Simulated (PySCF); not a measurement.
**Run report: C$_{6}$H$_{12}$Si, spin–spin coupling calculation**

System: C$_{6}$H$_{12}$Si.
Method: OLYP/6-31G* indirect spin-spin coupling, non-relativistic, gas phase (PySCF 2.14.0).

The geometry comes from this level: GFN2-xTB. It belongs to a series of runs on one base structure; here: OLYP/6-31G*; damp 0.1.

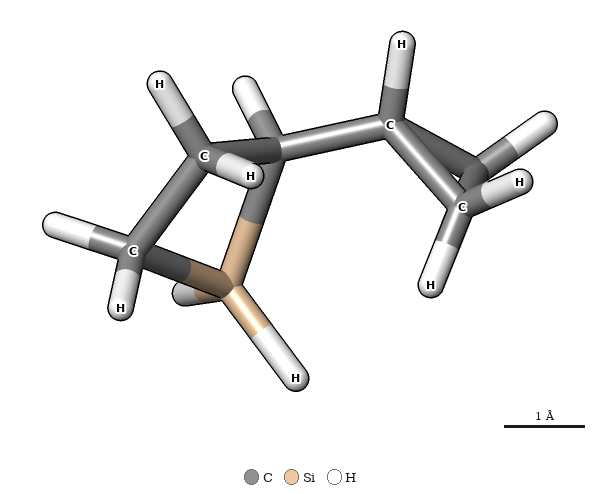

**Figure 1.** The input geometry (stick view, seen at a tilt). Bond lengths as drawn: C–C 1.50 to 1.55 Å, C–H 1.08 to 1.10 Å, C–Si 1.91 to 1.92 Å and H–Si 1.46 Å.

Key numbers:

- outcome: converged
- total energy: −525.154386 hartree
- HOMO: −5.94 eV
- LUMO: 0.09 eV
- dipole moment: 0.50 D
- hardware: 1 CPU thread, shared host
- wall time: 57 s
- peak memory: 0.5 GiB

Remarks:

Settings chosen away from the usual ones: OLYP/6-31G*; damp 0.1.

Input:
```
{"job": {"kind": "j", "xc": "OLYP", "basis": "6-31G*", "scf": {"damp": 0.1}}, "charge": 0, "multiplicity": 1}
C     -2.288558     0.546592    -0.158277
C     -1.081027     0.876025    -1.056981
C     -0.202807    -0.366904    -0.779292
C      1.271441    -0.090506    -0.670654
C      1.842486     0.579485     0.541281
C      2.131102    -0.867230     0.278632
Si    -1.298083    -0.823784     0.731427
H     -3.132676     0.172573    -0.734804
H     -2.645057     1.392859     0.423990
H     -0.573716     1.775132    -0.707591
H     -1.333510     1.016379    -2.108382
H     -0.347911    -1.101734    -1.578510
H      1.728120     0.179490    -1.619078
H      2.640314     1.294919     0.407231
H      1.174299     0.824960     1.352122
H      3.127262    -1.147866    -0.029099
H      1.645465    -1.599837     0.906162
H     -0.816423    -0.472275     2.067602
H     -1.850524    -2.179029     0.741922
```

The first line tells a small driver script what to run in PySCF; the rest is the geometry in Å.

Launched with:
```bash
OMP_NUM_THREADS=1 python <driver script> task.json out
```

What the program printed:
```
damping 0.10 in the first 6 cycles
final grid: 143640 points
cycle   1  E = -525.0294880137  dE =  6.118e-01  |g| = 6.449e-01  |ddm| = 3.883e+00
cycle   2  E = -524.9076263240  dE =  1.219e-01  |g| = 9.160e-01  |ddm| = 1.967e+00
cycle   3  E = -524.6821000648  dE =  2.255e-01  |g| = 1.291e+00  |ddm| = 2.552e+00
cycle   4  E = -523.8895702148  dE =  7.925e-01  |g| = 1.997e+00  |ddm| = 4.237e+00
cycle   5  E = -522.3927979112  dE =  1.497e+00  |g| = 3.131e+00  |ddm| = 5.817e+00
cycle   6  E = -504.3294771232  dE =  1.806e+01  |g| = 5.875e+00  |ddm| = 2.746e+01
cycle   7  E = -451.2165372020  dE =  5.311e+01  |g| = 1.215e+01  |ddm| = 3.059e+01
cycle   8  E = -510.7239221818  dE = -5.951e+01  |g| = 6.050e+00  |ddm| = 1.534e+01
cycle   9  E = -500.7570270485  dE =  9.967e+00  |g| = 7.475e+00  |ddm| = 1.821e+01
cycle  10  E = -524.4996179639  dE = -2.374e+01  |g| = 1.431e+00  |ddm| = 1.629e+01
cycle  11  E = -524.8893185245  dE = -3.897e-01  |g| = 9.509e-01  |ddm| = 2.357e+00
cycle  12  E = -525.0778010203  dE = -1.885e-01  |g| = 5.274e-01  |ddm| = 1.388e+00
cycle  13  E = -525.1440767949  dE = -6.628e-02  |g| = 1.700e-01  |ddm| = 6.128e-01
cycle  14  E = -525.1526731090  dE = -8.596e-03  |g| = 7.594e-02  |ddm| = 2.784e-01
cycle  15  E = -525.1541726738  dE = -1.500e-03  |g| = 2.806e-02  |ddm| = 1.250e-01
cycle  16  E = -525.1543677338  dE = -1.951e-04  |g| = 7.745e-03  |ddm| = 3.324e-02
cycle  17  E = -525.1543851995  dE = -1.747e-05  |g| = 1.367e-03  |ddm| = 1.144e-02
cycle  18  E = -525.1543857626  dE = -5.631e-07  |g| = 3.263e-04  |ddm| = 2.603e-03
cycle  19  E = -525.1543857898  dE = -2.720e-08  |g| = 1.067e-04  |ddm| = 4.841e-04
cycle  20  E = -525.1543857925  dE = -2.745e-09  |g| = 3.573e-05  |ddm| = 1.435e-04
cycle  21  E = -525.1543857929  dE = -3.412e-10  |g| = 5.472e-06  |ddm| = 4.724e-05
converged SCF energy = -525.1543857929

Indirect spin-spin couplings (Hz)
  i      j    bonds     total        FC       PSO       DSO        SD
  0 C    1 C    1     35.796    35.080     0.490     0.225         -
  0 C    2 C    2      0.094     0.158    -0.126     0.062         -
  0 C    3 C    3      5.760     5.785     0.016    -0.041         -
  0 C    6 Si   1    -47.102   -45.671    -0.291    -0.093    -1.046
  0 C    7 H    1    136.997   135.109     0.979     0.909         -
  0 C    8 H    1    138.340   136.540     0.909     0.892         -
  0 C    9 H    2     -3.282    -3.471     0.258    -0.070         -
  0 C   10 H    2     -2.935    -3.090     0.308    -0.153         -
  0 C   11 H    3      0.282     0.319     0.087    -0.124         -
  0 C   12 H    4     -1.166    -1.094     0.201    -0.272         -
  0 C   14 H    5      0.222     0.193    -0.036     0.065         -
  0 C   15 H    5     -0.349    -0.247     0.183    -0.285         -
  0 C   16 H    5     -0.157    -0.036     0.066    -0.187         -
  0 C   17 H    2     -0.854    -0.704     0.079    -0.229         -
  0 C   18 H    2     -0.503    -0.321     0.102    -0.284         -
  1 C    2 C    1     37.741    37.123     0.352     0.266         -
  1 C    3 C    2     -0.398    -0.323    -0.127     0.052         -
  1 C    4 C    3      1.432     1.454    -0.035     0.013         -
  1 C    5 C    3      5.134     5.232    -0.042    -0.056         -
  1 C    6 Si   2      4.511     4.096     0.336    -0.021     0.101
  1 C    7 H    2     -3.729    -3.894     0.261    -0.096         -
  1 C    8 H    2     -2.745    -2.880     0.261    -0.126         -
  1 C    9 H    1    147.386   145.860     0.501     1.025         -
  1 C   10 H    1    144.426   142.932     0.531     0.963         -
  1 C   11 H    2     -3.397    -3.587     0.182     0.008         -
  1 C   12 H    3      1.632     1.581     0.008     0.043         -
  1 C   14 H    4     -0.189    -0.248    -0.073     0.132         -
  1 C   15 H    4      0.776     0.876     0.187    -0.287         -
  1 C   16 H    4     -0.568    -0.489     0.126    -0.205         -
  1 C   17 H    3     -0.084     0.158     0.004    -0.247         -
  1 C   18 H    3      3.840     4.181     0.057    -0.399         -
  2 C    3 C    1     55.512    55.961    -0.748     0.299         -
  2 C    4 C    2     -0.377    -0.296    -0.099     0.019         -
  2 C    5 C    2      0.127     0.280    -0.172     0.019         -
  2 C    6 Si   1    -53.052   -51.524    -0.395    -0.120    -1.013
  2 C    7 H    3      0.862     0.934     0.059    -0.131         -
  2 C    8 H    3      7.863     8.069     0.131    -0.337         -
  2 C    9 H    2     -3.202    -3.481     0.225     0.055         -
  2 C   10 H    2     -2.352    -2.503     0.195    -0.044         -
  2 C   11 H    1    138.235   136.310     0.700     1.226         -
  2 C   12 H    2     -0.103    -0.148     0.059    -0.014         -
  2 C   13 H    3      2.276     2.403     0.195    -0.323         -
  2 C   14 H    3      4.408     4.340    -0.112     0.180         -
  2 C   15 H    3      2.369     2.495     0.186    -0.313         -
  2 C   16 H    3      5.141     5.020    -0.076     0.197         -
  2 C   17 H    2     -1.779    -1.658     0.082    -0.203         -
  2 C   18 H    2      0.100     0.241     0.034    -0.175         -
  3 C    4 C    1     21.524    21.944    -0.649     0.229         -
  3 C    5 C    1     20.854    21.290    -0.661     0.226         -
  3 C    6 Si   2      2.939     2.950    -0.003    -0.007    -0.001
  3 C    7 H    4     -0.885    -0.773     0.169    -0.281         -
  3 C    8 H    4      1.946     2.032     0.125    -0.211         -
  3 C    9 H    3      5.888     5.751    -0.178     0.315         -
  3 C   10 H    3      0.697     0.732     0.044    -0.079         -
  3 C   11 H    2     -5.293    -5.351    -0.054     0.112         -
  3 C   12 H    1    160.498   158.845     0.466     1.187         -
  3 C   13 H    2     -1.713    -1.715     0.237    -0.235         -
  3 C   14 H    2     -1.766    -1.810     0.223    -0.179         -
  3 C   15 H    2     -1.752    -1.736     0.232    -0.248         -
  3 C   16 H    2     -1.606    -1.658     0.235    -0.183         -
  3 C   17 H    3      0.989     0.981     0.020    -0.012         -
  3 C   18 H    3      0.713     0.867     0.070    -0.225         -
  4 C    5 C    1     19.191    19.436    -0.438     0.193         -
  4 C    6 Si   3     -1.636    -1.671     0.040    -0.011     0.006
  4 C   10 H    4     -0.167    -0.088     0.140    -0.219         -
  4 C   11 H    3      6.863     7.040     0.233    -0.410         -
  4 C   12 H    2     -1.040    -1.031     0.221    -0.231         -
  4 C   13 H    1    163.440   161.881     0.642     0.917         -
  4 C   14 H    1    163.994   162.434     0.564     0.997         -
  4 C   15 H    2     -2.208    -2.212     0.330    -0.326         -
  4 C   16 H    2     -2.086    -2.121     0.306    -0.272         -
  4 C   17 H    4      1.087     0.956    -0.080     0.210         -
  4 C   18 H    4      0.312     0.474     0.093    -0.255         -
  5 C    6 Si   3     -3.302    -3.302    -0.001    -0.011     0.012
  5 C    8 H    5     -0.156    -0.076     0.147    -0.227         -
  5 C   11 H    3      0.123     0.169     0.061    -0.107         -
  5 C   12 H    2     -1.150    -1.131     0.227    -0.246         -
  5 C   13 H    2     -2.171    -2.168     0.322    -0.325         -
  5 C   14 H    2     -2.169    -2.202     0.304    -0.270         -
  5 C   15 H    1    163.595   162.079     0.620     0.897         -
  5 C   16 H    1    164.280   162.717     0.595     0.968         -
  5 C   17 H    4      0.257     0.168    -0.017     0.105         -
  6 Si   7 H    2      5.872     6.050    -0.111     0.118    -0.184
  6 Si   8 H    2      6.036     6.293    -0.145     0.151    -0.263
  6 Si   9 H    3     -0.399    -0.791     0.169     0.131     0.093
  6 Si  10 H    3    -17.122   -17.567     0.070     0.299     0.076
  6 Si  11 H    2      6.150     6.252    -0.060     0.043    -0.084
  6 Si  12 H    3    -10.470   -10.435    -0.205     0.266    -0.098
  6 Si  13 H    4      0.399     0.325    -0.142     0.199     0.017
  6 Si  14 H    4      0.327     0.365     0.091    -0.216     0.087
  6 Si  15 H    4      0.313     0.242    -0.125     0.190     0.007
  6 Si  16 H    4      0.488     0.561     0.085    -0.222     0.065
  6 Si  17 H    1   -178.685  -178.847     1.023    -0.320    -0.541
  6 Si  18 H    1   -175.835  -176.094     1.103    -0.291    -0.553
  7 H    8 H    2    -18.585   -17.947     1.419    -2.057         -
  7 H    9 H    3      8.423     9.323     1.378    -2.278         -
  7 H   10 H    3     11.062    11.001    -0.219     0.280         -
  7 H   11 H    4      0.473     0.515     0.006    -0.048         -
  7 H   12 H    5     -0.357     0.023     0.670    -1.050         -
  7 H   13 H    6     -0.451    -0.008     0.661    -1.104         -
  7 H   14 H    6     -0.412     0.020     0.494    -0.925         -
  7 H   15 H    6     -0.495    -0.062     0.629    -1.063         -
  7 H   16 H    6     -0.441     0.027     0.426    -0.894         -
  7 H   17 H    3      3.803     5.167     0.679    -2.043         -
  7 H   18 H    3      3.365     3.577    -0.092    -0.120         -
  8 H    9 H    3     10.827    10.706    -0.337     0.459         -
  8 H   10 H    3      1.237     1.909     0.925    -1.597         -
  8 H   11 H    4     -2.405    -1.604     1.140    -1.941         -
  8 H   12 H    5     -0.270     0.142     0.689    -1.101         -
  8 H   13 H    6     -0.227     0.012     0.332    -0.572         -
  8 H   14 H    6      0.277     0.134    -0.281     0.424         -
  8 H   15 H    6     -0.401     0.016     0.629    -1.046         -
  8 H   16 H    6     -0.393     0.021     0.368    -0.782         -
  8 H   17 H    3      3.806     3.998    -0.083    -0.109         -
  8 H   18 H    3      1.176     2.360     0.597    -1.781         -
  9 H   10 H    2    -15.291   -14.564     1.167    -1.894         -
  9 H   11 H    3      8.356     9.178     1.405    -2.227         -
  9 H   13 H    5      0.268     0.145    -0.268     0.392         -
  9 H   14 H    5      0.699     0.134    -0.951     1.517         -
  9 H   16 H    5     -0.264     0.047     0.529    -0.840         -
  9 H   17 H    4     -0.227     0.044    -0.036    -0.234         -
  9 H   18 H    4     -1.374    -0.096     0.714    -1.991         -
 10 H   11 H    3     10.010     9.824    -0.365     0.552         -
 10 H   13 H    5     -0.298     0.024     0.493    -0.816         -
 10 H   14 H    5     -0.377     0.007     0.604    -0.988         -
 10 H   16 H    5     -0.254     0.178     0.725    -1.157         -
 10 H   17 H    4     -0.282     0.734     0.824    -1.840         -
 10 H   18 H    4      2.578     3.341     0.536    -1.300         -
 11 H   12 H    3      4.963     4.946    -0.202     0.218         -
 11 H   13 H    4      0.376     0.959     1.077    -1.660         -
 11 H   14 H    4     -1.196    -0.599     0.952    -1.549         -
 11 H   15 H    4     -0.525    -0.189     0.508    -0.845         -
 11 H   16 H    4     -0.385    -0.313     0.033    -0.105         -
 11 H   17 H    3      3.363     4.806     0.680    -2.124         -
 11 H   18 H    3      3.373     3.414    -0.267     0.226         -
 12 H   13 H    3      7.899     8.014    -0.052    -0.064         -
 12 H   14 H    3      3.662     4.629     1.584    -2.551         -
 12 H   15 H    3      7.580     7.719    -0.011    -0.128         -
 12 H   16 H    3      3.260     4.237     1.609    -2.587         -
 12 H   17 H    4     -1.010    -0.424     0.769    -1.354         -
 12 H   18 H    4     -0.554     0.091     0.617    -1.262         -
 13 H   14 H    2     -8.933    -7.902     1.592    -2.623         -
 13 H   15 H    3      8.418     8.654     0.137    -0.372         -
 13 H   16 H    3      3.998     5.024     1.621    -2.646         -
 13 H   17 H    5     -0.212    -0.039     0.464    -0.638         -
 13 H   18 H    5     -0.768    -0.083     0.606    -1.291         -
 14 H   15 H    3      3.655     4.671     1.599    -2.615         -
 14 H   16 H    3      8.752     8.809    -0.048    -0.010         -
 14 H   17 H    5      0.848    -0.483    -1.243     2.573         -
 14 H   18 H    5     -0.821     0.006     0.095    -0.922         -
 15 H   16 H    2     -8.781    -7.709     1.647    -2.719         -
 15 H   17 H    5     -0.347    -0.049     0.548    -0.846         -
 15 H   18 H    5     -0.421    -0.010     0.401    -0.811         -
 16 H   17 H    5      0.791     0.122    -0.771     1.440         -
 16 H   18 H    5      0.380     0.281    -0.429     0.529         -
 17 H   18 H    2      6.916     8.701     0.094    -1.880         -
```

Hardware: one thread of Intel Xeon Platinum 8259CL. The machine was shared with other jobs.
